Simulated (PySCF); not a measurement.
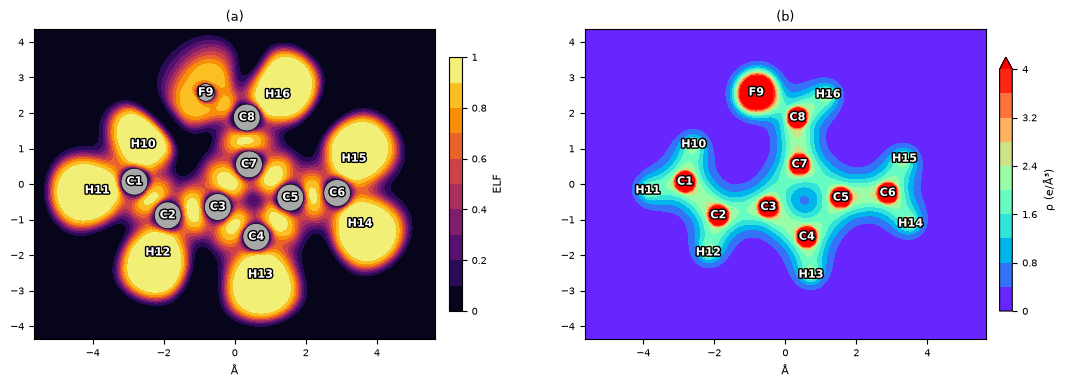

Figure. C8H7F. (a) electron localisation function; (b) total electron density on the molecular plane. Grey discs cover the atomic cores in the ELF map.

Geometry: GFN2-xTB.

Theory: PBE0/def2-SVPD, SCF density, gas phase (PySCF 2.14.0).

```yaml
atoms:
  - { symbol: C, position_ang: [2.5505, 1.2118, -0.0128] }
  - { symbol: C, position_ang: [2.0624, 0.0013, -0.2791] }
  - { symbol: C, position_ang: [0.6831, -0.3703, -0.1942] }
  - { symbol: C, position_ang: [0.0223, -1.5445, -0.4271] }
  - { symbol: C, position_ang: [-1.2810, -0.9717, -0.0949] }
  - { symbol: C, position_ang: [-2.5341, -1.3963, -0.0441] }
  - { symbol: C, position_ang: [-0.5814, 0.3212, 0.1661] }
  - { symbol: C, position_ang: [-1.0365, 1.4990, 0.5519] }
  - { symbol: F, position_ang: [-0.2614, 2.5836, 0.7460] }
  - { symbol: H, position_ang: [1.9212, 2.0263, 0.2967] }
  - { symbol: H, position_ang: [3.6026, 1.4228, -0.0976] }
  - { symbol: H, position_ang: [2.7241, -0.7995, -0.5891] }
  - { symbol: H, position_ang: [0.3278, -2.5258, -0.7365] }
  - { symbol: H, position_ang: [-2.7881, -2.4135, -0.2893] }
  - { symbol: H, position_ang: [-3.3416, -0.7454, 0.2422] }
  - { symbol: H, position_ang: [-2.0773, 1.7100, 0.7504] }
```

Q: Describe what can be read from this map.

A:
- The section cuts through C, F and H sites.
- C–C (1.32 Å): ρ is about 2.3 e/Å³ halfway; the ELF peaks at about 0.95 between the atoms: a short, multiple covalent bond.
- C–F (1.35 Å): the density is about 2.2 e/Å³ at the midpoint, with its minimum of 1.7 e/Å³ about 0.5 Å from C; the ELF peaks at about 0.85 between the atoms (a polar covalent bond).
- C–H (1.07 Å): ρ at the midpoint is about 2 e/Å³; the ELF climbs to about 1 towards the hydrogen, as it does in any bond to H; an ordinary covalent bond to hydrogen.
- C–C (1.37 Å): ρ at the midpoint is about 2.2 e/Å³; the ELF peaks at about 0.95 between the atoms; localised, covalent bonding.
- C–C (1.43 Å): ρ at the midpoint is about 1.9 e/Å³; the ELF peaks at about 0.95 between the atoms, as expected for a covalent bond.
- The ELF also peaks beside F9, away from the bonds: lone-pair regions.

Run time: the TDDFT PBE0/def2-SVPD run behind this (16 atoms in its input) needed 33 s on one thread of Intel Xeon 6975P-C, with a peak memory of 0.93 GiB. The host was shared, so the time is rough.
